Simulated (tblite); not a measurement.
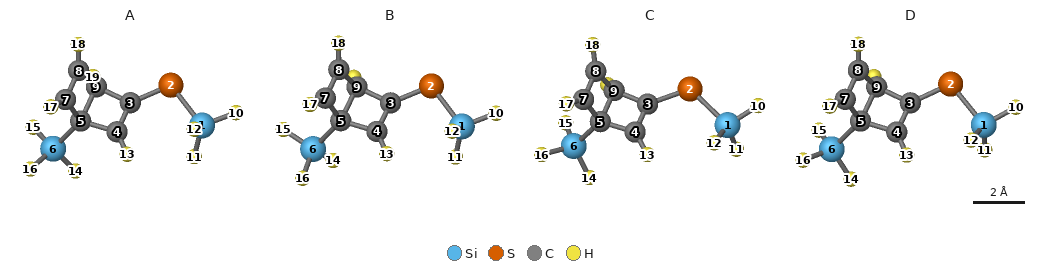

4 geometries from one relaxation of C6H10SSi2, in shuffled order. The picture is a ball-and-stick view, seen at a tilt.

The calculation used GFN2-xTB geometry optimisation, gas phase in tblite. 

Put them in the order of the run, from the start to the converged end.

C, D, A, B. They are steps 0, 44, 93, 153, at +1.030 eV, +0.055 eV, +0.021 eV relative to the last. The atom that moves furthest after the best rigid fit is H16 (1.24 Å). By element the largest moves are H 1.24 Å, Si 0.27 Å, C 0.23 Å, S 0.14 Å. Near-neighbour distances that change, for instance: C5–C9 1.458 → 1.567 Å, C5–C7 1.435 → 1.515 Å, C3–C9 1.445 → 1.508 Å, C8–C9 1.450 → 1.507 Å. Bond angles that change, for instance: Si1–S2–C3 111.4° → 101.0°, Si6–C5–C9 112.4° → 122.4°, C4–C5–C7 121.6° → 112.8°. Among other motions, torsion angles change about C5–Si6 by about 50°, Si1–S2 by about 30°. After 153 geometry steps the energy has fallen by 1.030 eV.

The GFN2-xTB geometry optimisation behind this (19 atoms in its input) took 3 s on one thread of Arm Neoverse N1, with a peak memory of 0.18 GiB. The host was shared, so the time is rough.
